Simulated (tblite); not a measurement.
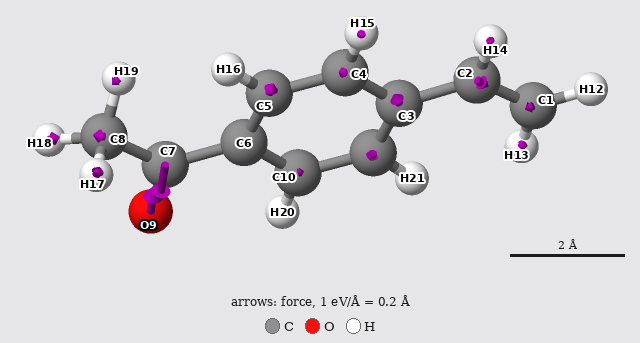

Starting geometry of C10H10O with the computed forces as purple arrows. A ball-and-stick model, seen from a free direction.

The calculation used tblite, GFN2-xTB geometry optimisation, gas phase. 

Question: What follows when this structure is relaxed?

Answer: It isn't relaxed: the largest force vector, on a C atom, is 4.93 eV/Å. The final displacements have little in common with the starting forces (cosine between the two patterns 0.16). The energy falls by 0.394 eV in 68 geometry steps. The atom that moves furthest after the best rigid fit is an H atom (0.60 Å). By element the largest moves are H 0.60 Å, O 0.11 Å, C 0.10 Å. Near-neighbour distances that change, for instance: C–O 1.282 → 1.212 Å, C–H 1.126 → 1.087 Å, C–C 1.472 → 1.510 Å, C–C 1.454 → 1.483 Å. Bond angles that change, for instance: C–C–C 123.8° → 117.2°, C–C–O 116.1° → 121.4°, H–C–H 105.0° → 109.2°. Groups turn about C–C by about 30°. The run took 0.73 s on 2 threads of Intel(R) Xeon(R) Platinum 8488C, on a shared host.
